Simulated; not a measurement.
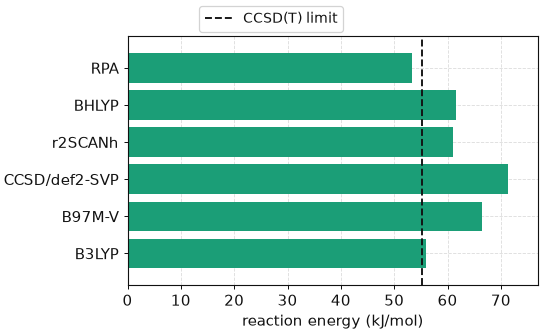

Electronic reaction energy of C₂H₄BClO (ClBC1CO1) + HI (I) → C₂H₃IO (IC1CO1) + BH₂Cl (BCl) (SMILES in brackets) at several levels (functionals in def2-TZVPP unless a basis is named), isolated molecules at PBE0-D4 triple-zeta geometries, minima by their frequencies, no zero-point or thermal terms. The line is frozen-core CCSD(T) at the basis limit (MP2 extrapolated from triple and quadruple zeta, plus CCSD(T) less MP2 in a smaller set). RPA holds a correlation term that converges slowly with the basis, so part of the distance to the limit is basis error. No dispersion term is added to BHLYP, r2SCANh and B3LYP. The distance of CCSD/def2-SVP to the limit includes basis error. Core potentials past Kr.

### Which level comes closest to the line (CCSD(T) limit), and which misses most?

Closest B3LYP (56.0 kJ/mol), against 55.2 kJ/mol; farthest CCSD/def2-SVP (71.3 kJ/mol).

### Give the values.

```tsv
level	kJ/mol	less CCSD(T) limit
RPA	53.3	−1.9
BHLYP	61.6	6.4
r2SCANh	61.1	5.9
CCSD/def2-SVP	71.3	16.1
B97M-V	66.4	11.3
B3LYP	56.0	0.8
CCSD(T) limit	55.2	0.0
```

Caveats: outer-core shells are correlated without core-valence functions, which makes the correlated values less sure; spin-orbit coupling is left out, and with I it can shift these values; one conformer of each flexible molecule.
